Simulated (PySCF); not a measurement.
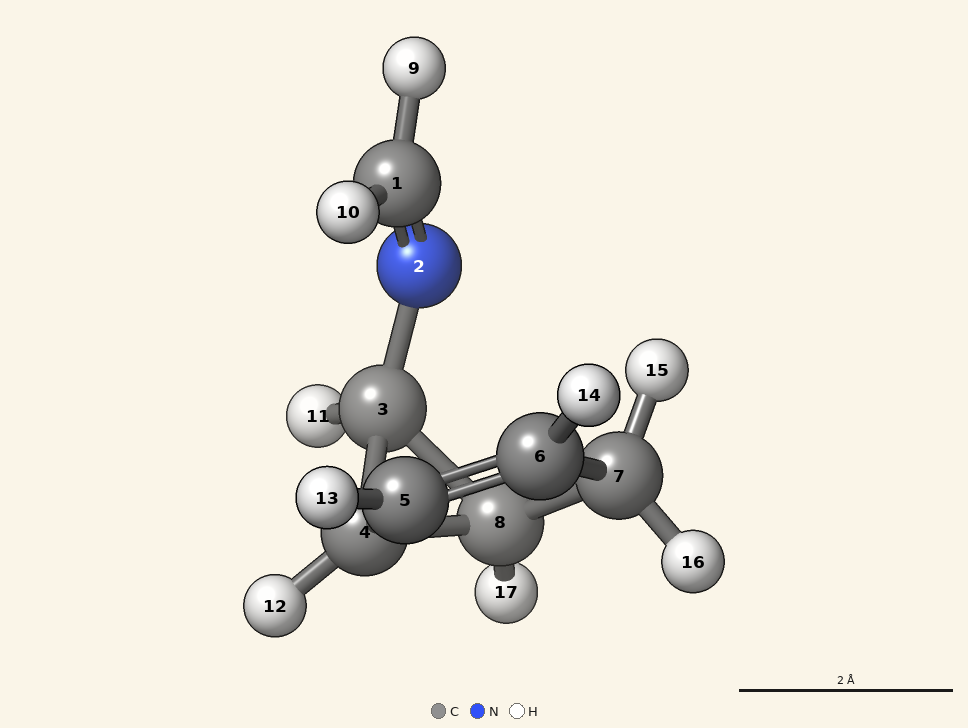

Atoms carry their numbers in the input. Geometry: a frame of a GFN2-xTB molecular-dynamics simulation, not a minimum.

Give the bond lengths. Leave out bonds to hydrogen.

```tsv
bond	length (Å)	order
C1–N2	1.253	double
N2–C3	1.400	single
C3–C4	1.486	single
C3–C8	1.542	single
C4–C5	1.447	single
C4–C8	1.537	single
C5–C6	1.341	double
C6–C7	1.519	single
C7–C8	1.546	single
```

Cost: the PBE0/pcSseg-1 NMR shielding run behind this (17 atoms in its input) took 72 s on one thread (processor not recorded).
